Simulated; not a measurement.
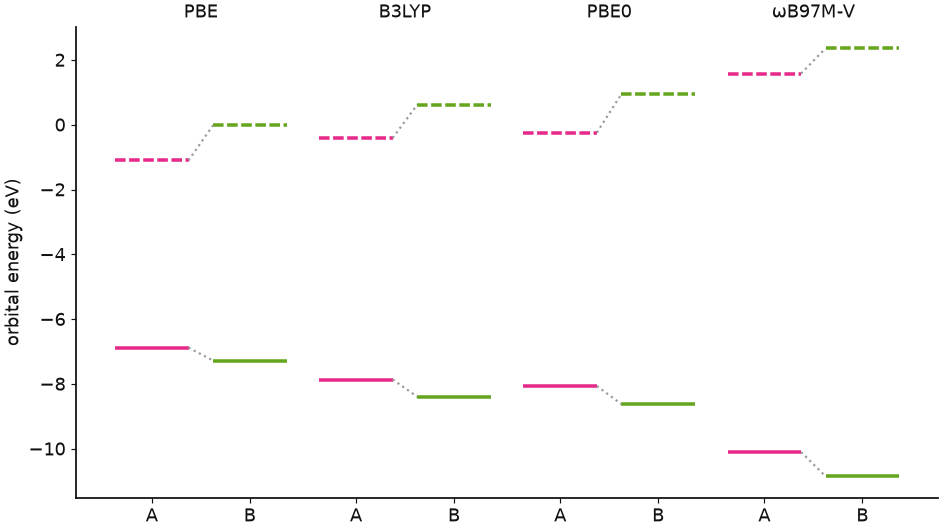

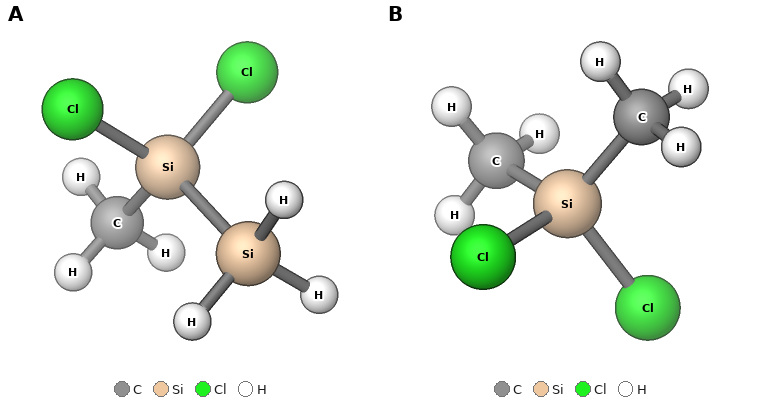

One change: A, CH₆Cl₂Si₂ (SMILES C[Si]([SiH3])(Cl)Cl), becomes B, C₂H₆Cl₂Si (SMILES C[Si](C)(Cl)Cl). SiH₃ on Si is replaced by CH₃. HOMO (solid) and LUMO (dashed) computed in def2-TZVPP at PBE0-D4/def2-TZVP geometries, both minima by their frequencies, gas phase. Empty levels above zero depend strongly on the basis.

Q: What does the change do to HOMO and LUMO?

A: PBE: the HOMO falls by 0.40 eV, the LUMO rises by 1.08 eV, and the separation goes from 5.78 to 7.26 eV. B3LYP: the HOMO falls by 0.53 eV, the LUMO rises by 1.02 eV, and the separation goes from 7.46 to 9.01 eV. PBE0: the HOMO falls by 0.56 eV, the LUMO rises by 1.19 eV, and the separation goes from 7.82 to 9.57 eV. ωB97M-V: the HOMO falls by 0.75 eV, the LUMO rises by 0.78 eV, and the separation goes from 11.68 to 13.21 eV.

Q: Do the functionals agree on the effect?

A: They agree on the direction for both levels; the HOMO shift lies between −0.75 and −0.40 eV and the LUMO shift between 0.78 and 1.19 eV, while the separations themselves differ by up to 6.0 eV between functionals.
